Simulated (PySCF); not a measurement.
```xyz
15
charge 0, multiplicity 1
C    -2.3280   -0.5695    0.0143
C    -1.2059    0.4478   -0.1330
O     0.0169   -0.2405   -0.2806
C     1.1412    0.4877    0.1533
C     2.3884   -0.3460   -0.0877
H    -3.2769   -0.0610    0.1560
H    -2.1300   -1.2047    0.8733
H    -2.3826   -1.1964   -0.8705
H    -1.1679    1.0886    0.7596
H    -1.3809    1.0949   -1.0074
H     1.2130    1.4446   -0.3881
H     1.0411    0.7145    1.2283
H     2.3081   -1.2910    0.4420
H     3.2624    0.1929    0.2671
H     2.4967   -0.5539   -1.1486
```

Geometry: an image of a reaction path computed with GFN2-xTB, not a minimum.

Describe the molecule in this file.

The molecule is C4H10O. SMILES: `CCOCC`. It has no ring. Among its groups: ether. Coordination: 4 C tetrahedral; 1 O bent.

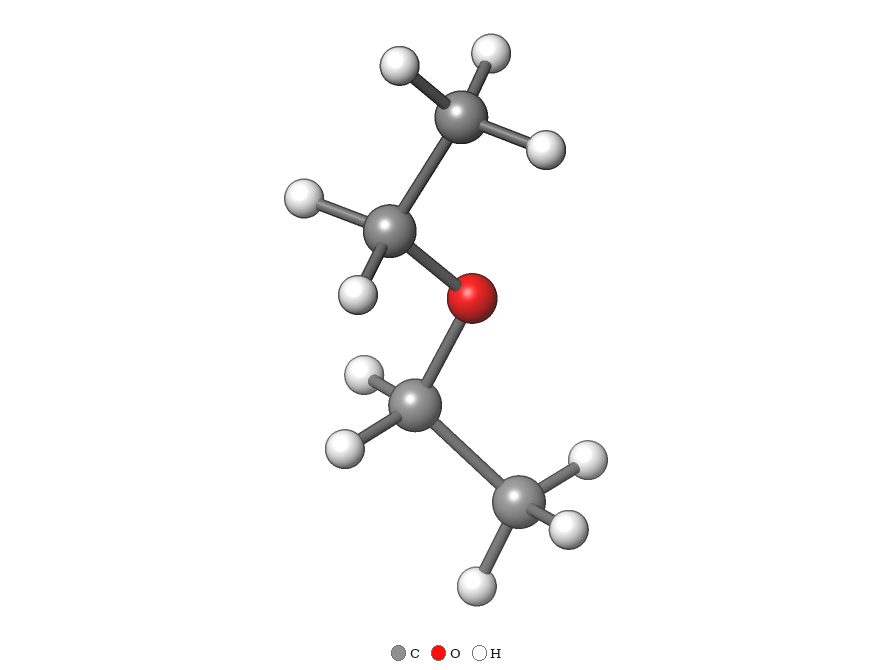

Cost: the PBE0/pcSseg-1 NMR shielding run behind this (15 atoms in its input) took 9.2 s of wall time on one thread of Arm Neoverse V1, with a peak memory of 0.68 GiB. The host was shared with other jobs.
